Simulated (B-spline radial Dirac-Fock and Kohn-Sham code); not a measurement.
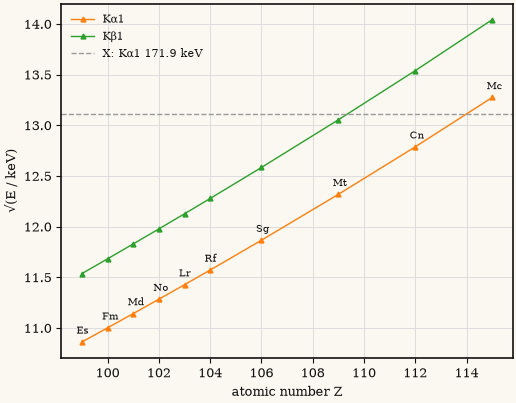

A Moseley plot: square roots of X-ray line energies of free neutral atoms against atomic number. Method: Dirac–Fock ΔSCF (average of configuration, Fermi nucleus, Breit and QED terms, no correlation) (computed with a radial B-spline solver).

> The dashed line marks the Kα1 energy of an element X that is left out of the plot. Which element is it?

Flerovium, Z = 114: Kα1 = 171.9 keV falls between Cn (163.5 keV) and Mc (176.2 keV), and √E is nearly linear in Z.
